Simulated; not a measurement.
# Calculations on C3H5ClO

Part 1: Relaxation

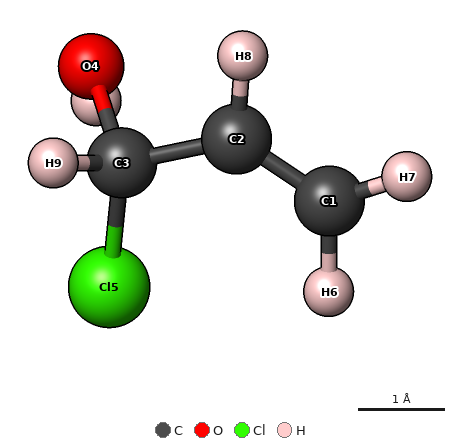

This is the input geometry for a relaxation of C3H5ClO. Style: ball-and-stick. Shown at a tilt.

The run was meant to prepare an end point of a later path (torsion) calculation, from a guessed geometry; whether the relaxed structure still is that end point isn't judged here.

Method: RKS PBE0/def2-SVP.

The input:
```yaml
crystal:
  periodic: [false, false, false]
  atoms:
    - { symbol: C, position_ang: [-1.0683, -0.7604, -0.9714] }
    - { symbol: C, position_ang: [-0.4185, -0.5798, 0.151] }
    - { symbol: C, position_ang: [0.3291, 0.6036, 0.635] }
    - { symbol: O, position_ang: [1.7468, 0.1652, 0.9354] }
    - { symbol: Cl, position_ang: [0.5189, 1.9274, -0.5187] }
    - { symbol: H, position_ang: [-1.2038, 0.0919, -1.7219] }
    - { symbol: H, position_ang: [-1.6026, -1.6457, -1.1982] }
    - { symbol: H, position_ang: [-0.3515, -1.4129, 0.8222] }
    - { symbol: H, position_ang: [-0.0823, 1.0055, 1.6108] }
    - { symbol: H, position_ang: [2.2152, 0.554, 0.2588] }
basis:
  gaussian: { orbitals: def2-SVP }
hamiltonian:
  xc: pbe0
relax:
  f_tol: 0.015
  max_steps: 40
```

Command:
```bash
dft run input.yaml --threads 2 --pin off --max-ram 3072MiB --backend cpu --events-out ev --progress --plain --runs-dir out
```

Predict the outcome.

Answer. Over 13 geometry steps the energy falls by 0.643 eV. The largest force component goes from 4.3 to 0.013 eV/Å. The largest move after the best rigid fit is that of H10, 0.60 Å. Largest moves by element: H 0.60 Å, Cl 0.29 Å, O 0.24 Å, C 0.08 Å. Near-neighbour distances that change, for instance: C3–O4 1.514 → 1.373 Å, C3–Cl5 1.766 → 1.824 Å, O4–H10 0.910 → 0.966 Å, C1–H6 1.144 → 1.093 Å. Among the angles between lasting bonds that change: O4–C3–Cl5 104.2° → 111.4°, C3–O4–H10 102.2° → 108.0°, Cl5–C3–H9 109.6° → 104.0°. Among other motions, groups turn about C3–O4 by about 55°.

Step by step:

```
step  E − E(0), eV  largest force component, eV/Å
   0        0.0000                         4.2786
   1       -0.3686                         1.8375
   2       -0.4603                         1.1543
   3       -0.5519                         0.7463
   4       -0.5933                         0.5712
   5       -0.6208                         0.2302
   6       -0.6286                         0.8690
   7       -0.6389                         0.3425
   8       -0.6420                         0.0947
   9       -0.6429                         0.0766
  10       -0.6432                         0.0465
  11       -0.6432                         0.0312
  12       -0.6434                         0.0197
  13       -0.6435                         0.0129
```

The structure at the end:

```xyz
10

C    -1.0299   -0.6942   -0.9730
C    -0.3386   -0.5604    0.1564
C     0.3818    0.6599    0.6534
O     1.6909    0.3940    0.9691
Cl    0.2504    2.0445   -0.5260
H    -1.1417    0.1438   -1.6658
H    -1.5045   -1.6443   -1.2306
H    -0.2335   -1.4070    0.8467
H    -0.0932    1.0439    1.5679
H     2.1014   -0.0315    0.2049
```

The end point in the same view:

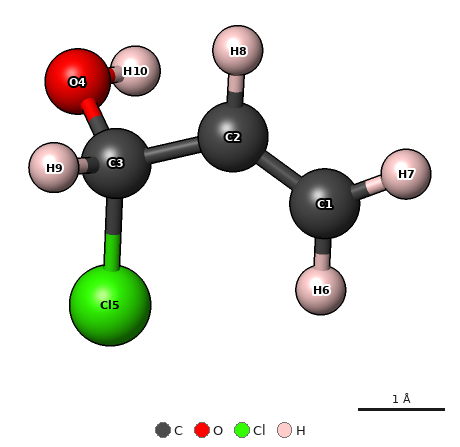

Part 2: Relaxation

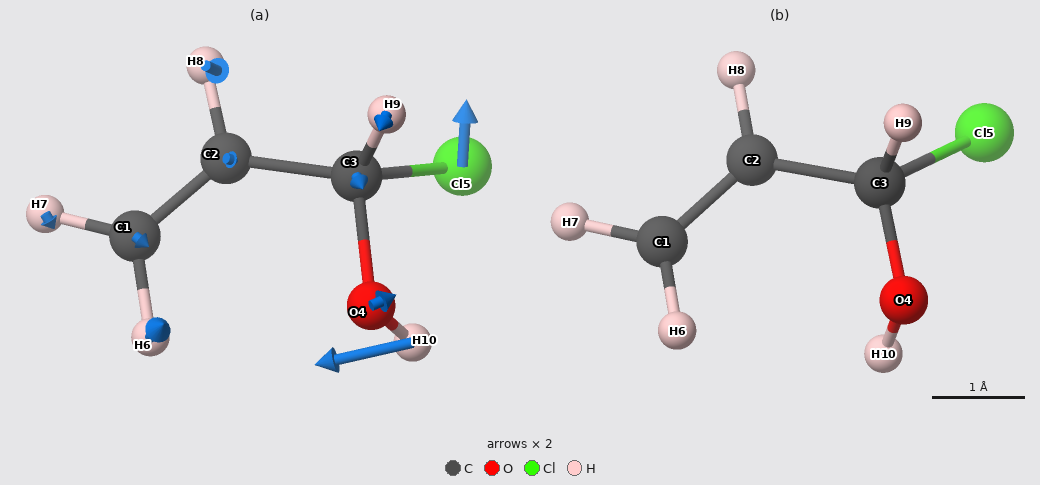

The structure of C₃H₅ClO before (left) and after (right) a relaxation, at one scale. The blue arrows give the displacements, magnified 2 times.

Style: ball-and-stick. Shown at a tilt.

The run was meant to prepare an end point of a later path (torsion) calculation, from a guessed geometry; whether the relaxed structure still is that end point isn't judged here.

Theory: RKS PBE0/def2-SVP. Set-up: no spin polarisation; force threshold 0.015 eV/Å; at most 40 steps.

Question: Describe what moved and what it gained.

Answer: The atom that moves furthest after the best rigid fit is H10 (0.56 Å). Largest moves by element: H 0.56 Å, Cl 0.37 Å, O 0.16 Å, C 0.11 Å. Some distances before and after: C3–O4 1.514 → 1.363 Å, C3–Cl5 1.766 → 1.840 Å, O4–H10 0.910 → 0.967 Å, C1–H6 1.144 → 1.094 Å. Bond angles that change, for instance: C2–C3–Cl5 116.1° → 107.0°, C2–C3–O4 107.8° → 115.3°, O4–C3–Cl5 104.2° → 111.3°. Among other motions, groups turn about C3–O4 by about 50°. Over 12 accepted moves (14 points after the start) the energy falls by 69.5 kJ/mol. Largest force component: 4.1 eV/Å at the start, 0.01 eV/Å at the end. The line search rejected the trial steps at points 6, 13 of the run, counted from 0. The run took 41 s on 2 threads of Arm Neoverse V1, with other jobs on the host, peak memory 0.21 GiB.

Part 3: Path

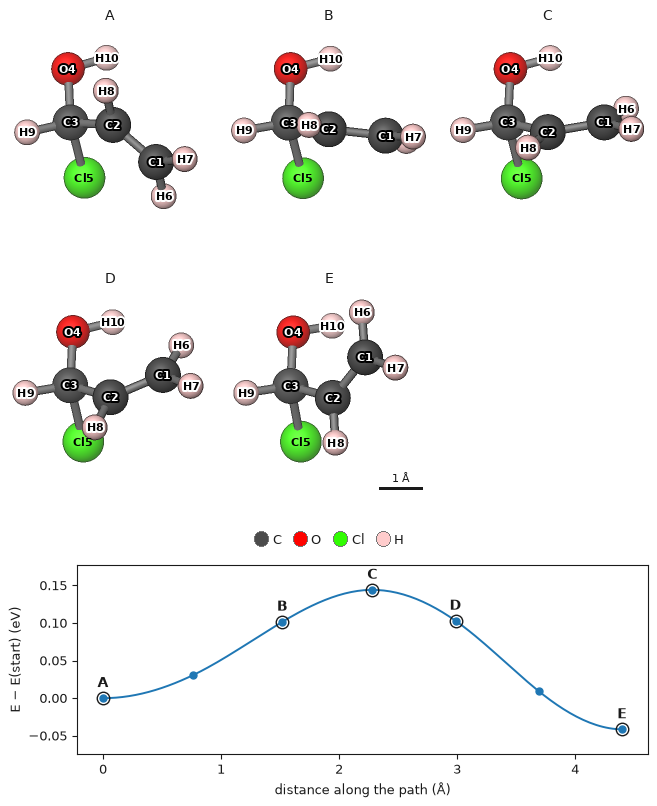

A nudged-elastic-band calculation for C3H5ClO. Images are numbered from 0 (start) to 6 (end). Frames A to E are images 0, 2, 3, 4, 6. A ball-and-stick model, seen from a free direction.

The calculation used an electronic-structure code, RKS PBE0/def2-SVP. Set-up: 5 movable images; climbing image; force threshold 0.05 eV/Å; iteration limit 60; starting path through a guess of the saddle point.

**Describe the mechanism and the energy profile.**

The motion is a rotation about the C2–C3 bond by about 135°. No bond forms or breaks between the ends. Bond angles that change up to the highest image, for instance: C3–C2–H8 111.9° → 115.9°, C1–C2–C3 127.7° → 124.1°. The highest point, image 3, lies 0.144 eV above the start and 0.186 eV above the end; the end is at −0.042 eV relative to the start. The band is converged. At the top, the vibrational analysis gives one imaginary mode (133i cm⁻¹), as a transition state must have.
